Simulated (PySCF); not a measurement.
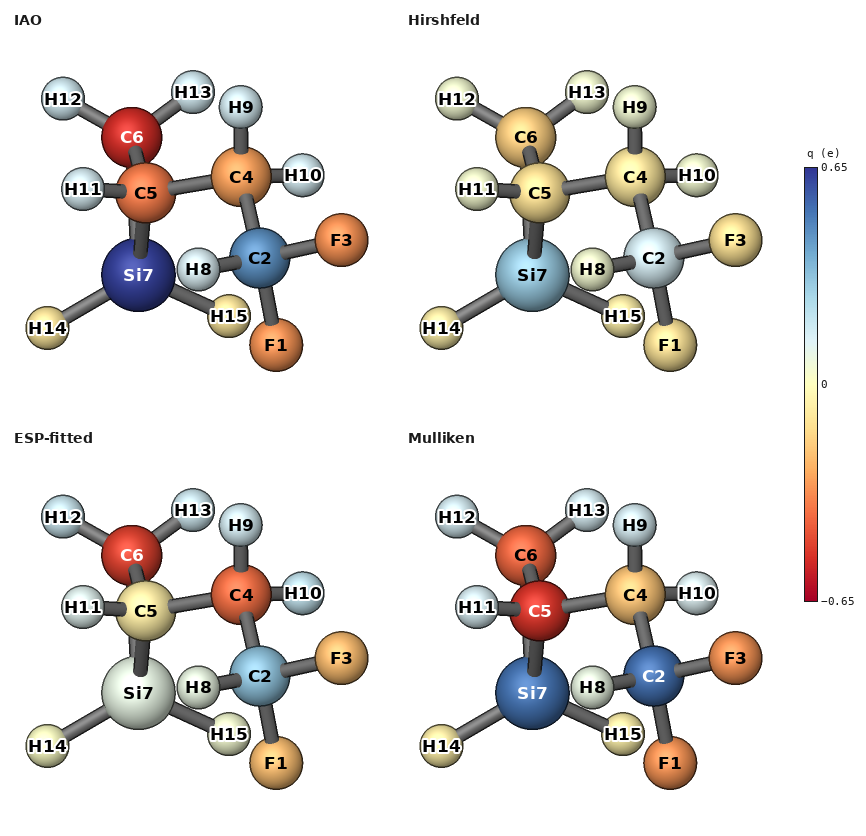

Atomic charges of one calculation by 4 schemes, on one colour scale. The computed structure is the end point of a GFN2-xTB optimisation. No frequency run is at hand to confirm it as a minimum. Level of theory: PBE0/pcSseg-1 (PySCF 2.14.0).

> On which atom do the schemes disagree most?

On Si7 (from 0.09 to 0.63 e).

List the charges (e), one line for each set of equivalent atoms.

| atom | IAO | Hirshfeld | ESP-fitted | Mulliken |
| --- | --- | --- | --- | --- |
| F1 | −0.31 | −0.11 | −0.21 | −0.30 |
| C2 | 0.45 | 0.15 | 0.32 | 0.53 |
| F3 | −0.31 | −0.11 | −0.22 | −0.31 |
| C4 | −0.28 | −0.09 | −0.38 | −0.20 |
| C5 | −0.36 | −0.12 | −0.07 | −0.51 |
| C6 | −0.52 | −0.17 | −0.48 | −0.40 |
| Si7 | 0.63 | 0.30 | 0.09 | 0.52 |
| H8 | 0.13 | 0.05 | 0.09 | 0.09 |
| H9 | 0.15 | 0.05 | 0.15 | 0.14 |
| H10 | 0.15 | 0.05 | 0.19 | 0.12 |
| H11 | 0.15 | 0.04 | 0.12 | 0.14 |
| H12 | 0.16 | 0.04 | 0.17 | 0.15 |
| H13 | 0.15 | 0.04 | 0.16 | 0.14 |
| H14 | −0.10 | −0.06 | 0.01 | −0.06 |
| H15 | −0.09 | −0.06 | 0.04 | −0.05 |

The geometry is semi-empirical. Around Si such bond lengths and angles can be off by a tenth of an ångström or more and by several degrees, and values that hang on the shape move with them.

The PBE0/pcSseg-1 NMR shielding run behind this (15 atoms in its input) took 21 s of wall time on one thread of Arm Neoverse V1, with a peak memory of 0.93 GiB. The host was shared, so the time is rough.
